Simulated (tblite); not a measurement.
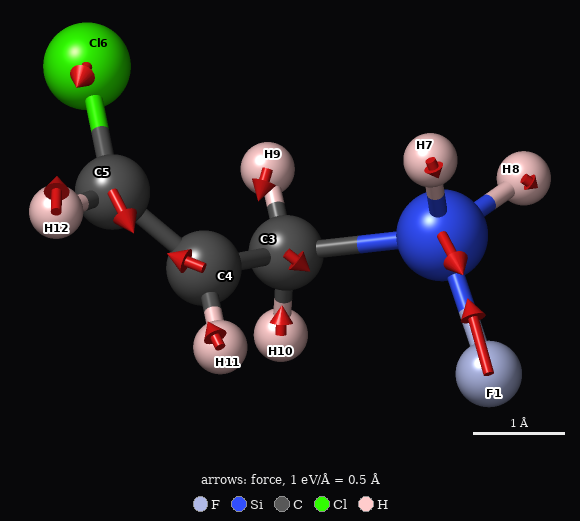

Starting geometry of C$_{3}$H$_{6}$ClFSi with the computed forces as red arrows. The picture is a ball-and-stick view, seen from a free direction.

The calculation used GFN2-xTB geometry optimisation, gas phase (tblite 0.8.0). 

> Is this structure relaxed? If not, where do the atoms go?

It isn't relaxed: the largest force vector, on the F atom, is 1.84 eV/Å. The final displacements have little in common with the starting forces (cosine between the two patterns 0.23). Over 77 geometry steps the energy falls by 0.379 eV. The Cl atom moves most after the best rigid fit: 0.71 Å. Largest moves by element: Cl 0.71 Å, H 0.58 Å, F 0.55 Å, C 0.23 Å, Si 0.16 Å. Some distances before and after: F–Si 1.695 → 1.612 Å, H–Si 1.481 → 1.452 Å, C–H 1.103 → 1.077 Å, C–Cl 1.750 → 1.727 Å. Among the angles between lasting bonds that change: Cl–C–H 122.3° → 113.2°, F–Si–H 113.3° → 105.0°, C–C–H 116.5° → 124.0°. Among other motions, groups turn about C–C by about 25°. The run took 0.5 s on 1 thread of Intel(R) Xeon(R) CPU @ 2.60GHz, with other jobs on the host.
